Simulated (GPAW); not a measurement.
## Run report: SiH3 (charge −1), property calculation

- system: SiH3, charge −1, SMILES [SiH3-]
- method: PBEsol/dzp, dispersion D4, scalar-relativistic datasets (GPAW 26.7.0)

The geometry comes from this level: PBE0-D4/def2-TZVPD. Figures and captions count atoms from 1; the log counts them from 0 in places.

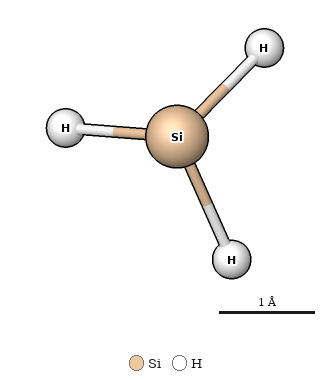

**Figure 1.** The structure as given in the input (ball-and-stick view, seen at a tilt). Bond lengths as drawn: H–Si 1.55 Å.

Input file (run_sp.py)
```python
from ase import Atoms
from ase.calculators.mixing import SumCalculator
from dftd4.ase import DFTD4
from gpaw import GPAW, setup_paths
from gpaw.analyse.hirshfeld import HirshfeldPartitioning
from gpaw.atom.configurations import parameters
from gpaw.atom.generator import Generator

mol = Atoms(["Si", "H", "H", "H"],
    positions=[[  0.539700,  -0.050700,  -0.300900],
               [  0.426600,   0.622300,   1.085900],
               [ -0.298500,  -1.283700,   0.106800],
               [ -0.667800,   0.712200,  -0.891800]])
mol.center(vacuum=5.0)

for symbol in ["H", "Si"]:
    Generator(symbol, xcname="PBEsol", scalarrel=True, nofiles=True, txt=None).run(**parameters[symbol])
setup_paths.insert(0, ".")

calculator = GPAW(mode="lcao",
                  maxiter=100,
                  h=0.2,
                  charge=-1,
                  basis="dzp",
                  xc="PBEsol",
                  legacy_gpaw=True,
                  txt="-")
mol.calc = SumCalculator([DFTD4(method="PBEsol"), calculator])

energy = mol.get_potential_energy()
print(f"Energy                  {energy:.5f} eV")
forces = mol.get_forces()
print("Forces (eV/Ang)")
for symbol, f in zip(mol.symbols, forces):
    print(f'{symbol:2} {f[0]:9.4f} {f[1]:9.4f} {f[2]:9.4f}')
homo, lumo = calculator.get_homo_lumo()
print(f"HOMO: {homo:.3f} eV")
print(f"LUMO                    {lumo:.3f} eV")
print(f"Gap                     {lumo - homo:.3f} eV")
hirshfeld = HirshfeldPartitioning(calculator)
charges = hirshfeld.get_charges()
volumes = hirshfeld.get_effective_volume_ratios()
for symbol, q, v in zip(mol.symbols, charges, volumes):
    print(f'{symbol:2} charge {q:7.3f}  volume ratio {v:6.3f}')
```

Launched with:
```bash
python3 -u run_sp.py | tee run_sp.out
```

The program's output
```
___ ___ ___ _ _ _
 |   |   |_  | | | |
 | | | | | . | | | |
 |__ |  _|___|_____|  26.7.0
 |___|_|

units:  Angstrom and eV
cores:  1
OpenMP: False

Versions:
  Python: 3.12.14
  ASE:    3.29.0
  Numpy:  2.5.5
  Scipy:  1.18.1
  Libxc:  7.0.0

        _gpaw.cpython-312-x86_64-linux-gnu.so

Input parameters:
  basis: dzp
  charge: -1
  h: 0.2
  maxiter: 100
  mode: lcao
  xc: PBEsol

System changes: positions, numbers, cell, pbc, initial_charges, initial_magmoms

Initialize ...

species:
  Si:
    name:    Silicon
    Z:       14.0
    valence: 4
    core:    10
    charge:  0.0  # [|e|]
    file:    Si.PBEsol
    compensation charges:
      type: gauss
      rc: 0.33  # [Å]
      lmax: 2
    cutoffs:
      filter: 1.86  # [Å]
      core: 2.06  # [Å]
    projectors
    | kind |    occ | energy [eV] | rcut [Å] |
    |------|--------|-------------|----------|
    |   3s |  2.000 |     -10.768 |    1.058 |
    |   3p |  2.000 |      -4.057 |    1.058 |
    |    s |        |      16.444 |    1.058 |
    |    p |        |      23.155 |    1.058 |
    |    d |        |       0.000 |    1.058 |

    LCAO basis set for Si:
      Name: dzp
      File: Si.dzp.basis.gz
      Number of radial functions: 5
      Number of spherical harmonics: 13
        l=0, rc=6.8594 Bohr: 3s-sz confined orbital
        l=1, rc=9.0625 Bohr: 3p-sz confined orbital
        l=0, rc=3.8906 Bohr: 3s-dz split-valence wave
        l=1, rc=5.2344 Bohr: 3p-dz split-valence wave
        l=2, rc=9.0625 Bohr: d-type Gaussian polarization
      Number of RI-basis functions 0

  H:
    name:    Hydrogen
    Z:       1.0
    valence: 1
    core:    0
    charge:  0.0  # [|e|]
    file:    H.PBEsol
    compensation charges:
      type: gauss
      rc: 0.15  # [Å]
      lmax: 2
    cutoffs:
      filter: 0.85  # [Å]
      core: 0.53  # [Å]
    projectors
    | kind |    occ | energy [eV] | rcut [Å] |
    |------|--------|-------------|----------|
    |   1s |  1.000 |      -6.334 |    0.476 |
    |    s |        |      20.878 |    0.476 |
    |    p |        |       0.000 |    0.476 |

    LCAO basis set for H:
      Name: dzp
      File: H.dzp.basis.gz
      Number of radial functions: 3
      Number of spherical harmonics: 5
        l=0, rc=6.4219 Bohr: 1s-sz confined orbital
        l=0, rc=3.6094 Bohr: 1s-dz split-valence wave
        l=1, rc=6.4219 Bohr: p-type Gaussian polarization
      Number of RI-basis functions 0

Reference energy: -7908.429949  # eV

Spin-paired calculation

Convergence criteria:
 Maximum [total energy] change in last 3 cyles: 0.0005 eV / valence electron
 Maximum integral of absolute [dens]ity change: 0.0001 electrons / valence electron
 Maximum integral of absolute [eigenst]ate change: 4e-08 eV^2 / valence electron
 Maximum number of scf [iter]ations: 100
 (Square brackets indicate name in SCF output, whereas a 'c' in
 the SCF output indicates the quantity has converged.)

Symmetries present (total): 1

  ( 1  0  0)
  ( 0  1  0)
  ( 0  0  1)

1 k-point (Gamma)
1 k-point in the irreducible part of the Brillouin zone
       k-points in crystal coordinates                weights
   0:     0.00000000    0.00000000    0.00000000          1/1

Wave functions: LCAO
  Diagonalizer: Serial LAPACK
  Atomic Correction: dense with blas
  Data-type: float

Occupation numbers: # Zero width

Eigensolver
   LCAO using direct dense diagonalizer

Densities:
  Coarse grid: 56*60*60 grid
  Fine grid: 112*120*120 grid
  Total Charge: -1.000000

Density mixing:
  Method: separate
  Backend: msr1
  Linear mixing parameter: 0.05
  old densities: 10
  Width of damping distribution: 1.1
  Damping of long wavelength oscillations: 1  # (no daming)

Hamiltonian:
  XC and Coulomb potentials evaluated on a 112*120*120 grid
  Using the PBEsol Exchange-Correlation functional
  Interpolation: tri-quintic (5. degree polynomial)
  Poisson solver: FastPoissonSolver using
    Stencil: 6*3+1=19 point O(h^6) finite-difference Laplacian
    FFT axes: []
    FST axes: [np.int64(0), np.int64(1), np.int64(2)]

XC parameters: PBEsol with 2 nearest neighbor stencil

Memory estimate:
  Process memory now: 284.27 MiB
  Calculator: 103.33 MiB
    Density: 71.63 MiB
      Arrays: 38.90 MiB
      Localized functions: 3.52 MiB
      Mixer: 29.21 MiB
    Hamiltonian: 25.71 MiB
      Arrays: 25.45 MiB
      XC: 0.00 MiB
      Poisson: 0.00 MiB
      vbar: 0.26 MiB
    Wavefunctions: 5.99 MiB
      C [qnM]: 0.00 MiB
      S, T [2 x qmm]: 0.01 MiB
      P [aqMi]: 0.00 MiB
      BasisFunctions: 5.98 MiB
      Eigensolver: 0.00 MiB

Total number of cores used: 1

Number of atoms: 4
Number of atomic orbitals: 28
Number of bands in calculation: 7
Number of valence electrons: 8
Bands to converge: occupied

... initialized

Initializing position-dependent things.

Density initialized from atomic densities
        .---------------------------.
       /|                           |
      / |                           |
     /  |                           |
    /   |                           |
   /    |                           |
  /     |                           |
 *      |                           |
 |      |                           |
 |      |           H               |
 |      |                           |
 |      |           Si              |
 |      |        HH                 |
 |      |                           |
 |      |                           |
 |      .---------------------------.
 |     /                           /
 |    /                           /
 |   /                           /
 |  /                           /
 | /                           /
 |/                           /
 *---------------------------*

Atomic positions and initial magnetic moments

Positions:
   0 Si     6.207500    6.233000    5.590900    ( 0.0000,  0.0000,  0.0000)
   1 H      6.094400    6.906000    6.977700    ( 0.0000,  0.0000,  0.0000)
   2 H      5.369300    5.000000    5.998600    ( 0.0000,  0.0000,  0.0000)
   3 H      5.000000    6.995900    5.000000    ( 0.0000,  0.0000,  0.0000)

Unit cell:
           periodic     x           y           z      points  spacing
  1. axis:    no    11.207500    0.000000    0.000000    56     0.2001
  2. axis:    no     0.000000   11.995900    0.000000    60     0.1999
  3. axis:    no     0.000000    0.000000   11.977700    60     0.1996

  Lengths:  11.207500  11.995900  11.977700
  Angles:   90.000000  90.000000  90.000000

Effective grid spacing dv^(1/3) = 0.1999

iter:   1 00:00:02   -14.789177        c
iter:   2 00:00:02   -14.752268        c -0.79
iter:   3 00:00:03   -14.534685        c -0.82
iter:   4 00:00:03   -14.531619        c -1.62
iter:   5 00:00:04   -14.530831c       c -2.07
iter:   6 00:00:04   -14.530823c       c -2.75
iter:   7 00:00:04   -14.530821c       c -3.54
iter:   8 00:00:05   -14.530820c       c -3.97
iter:   9 00:00:05   -14.530821c       c -4.46c

Converged after 9 iterations.

Dipole moment: (-6.159291, -6.242820, -5.617884) |e|*Ang

Energy contributions relative to reference atoms: (reference = -7908.429949)

Kinetic:        +16.252908
Potential:      -12.893922
External:        +0.000000
XC:             -17.839846
Entropy (-ST):   +0.000000
Local:           -0.049961
SIC:             +0.000000
--------------------------
Free energy:    -14.530821
Extrapolated:   -14.530821

 Band  Eigenvalues  Occupancy
    0     -5.73135    2.00000
    1     -1.03784    2.00000
    2     -1.03276    2.00000
    3      1.75783    2.00000
    4      6.69060    0.00000
    5      6.69293    0.00000
    6      7.97802    0.00000

Fermi level: 4.22421

Gap: 4.933 eV
Transition (v -> c):
  (s=0, k=0, n=3, [0.00, 0.00, 0.00]) -> (s=0, k=0, n=4, [0.00, 0.00, 0.00])
No difference between direct/indirect transitions
Energy                  -14.54103 eV

Forces in eV/Ang:
  0 Si    0.58833   -0.05626   -0.32848
  1 H    -0.10223    0.09660    0.24314
  2 H    -0.19084   -0.14505    0.09814
  3 H    -0.25795    0.11698   -0.03435

Forces (eV/Ang)
Si    0.5892   -0.0563   -0.3290
H    -0.1023    0.0968    0.2436
H    -0.1912   -0.1454    0.0983
H    -0.2584    0.1172   -0.0345
HOMO: 1.758 eV
LUMO                    6.691 eV
Gap                     4.933 eV
Si charge  -0.461  volume ratio  1.253
H  charge  -0.180  volume ratio  1.074
H  charge  -0.179  volume ratio  1.071
H  charge  -0.180  volume ratio  1.074
```

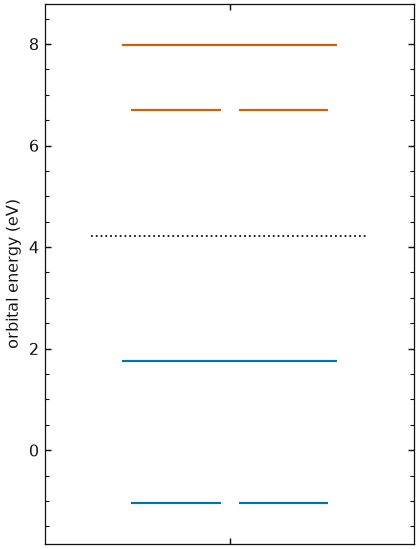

**Figure 2.** Orbital energies near the frontier; the dotted line parts filled from empty levels, and levels within 0.02 eV of each other stand side by side. Highest filled 1.76 eV, lowest empty 6.69 eV, 4.93 eV apart.

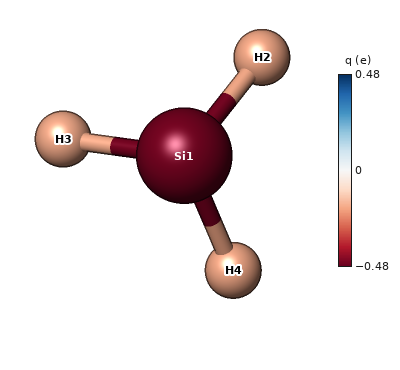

**Figure 3.** Hirshfeld charges, as the colour of each atom (ball-and-stick view, seen on its broad side; atoms are numbered from 1 in the order of the input). By element: Si −0.46 and H −0.18 e.

Key numbers

| quantity | value |
| --- | --- |
| outcome | converged |
| energy relative to the program's reference atoms | −14.5410 eV |
| dispersion energy | −0.000375 hartree |
| basis functions | 28 |
| largest force | 0.677 eV/Å |
| HOMO | 1.76 eV |
| LUMO | 6.69 eV |
| hardware | 1 thread of Intel Xeon (Granite Rapids), 12 GiB of memory available, shared host |
| wall time | 7.6 s |
| peak memory | 0.52 GiB |

Notes

Further notes kept with the run: highest occupied level above vacuum; datasets made with stock radii, not tested.
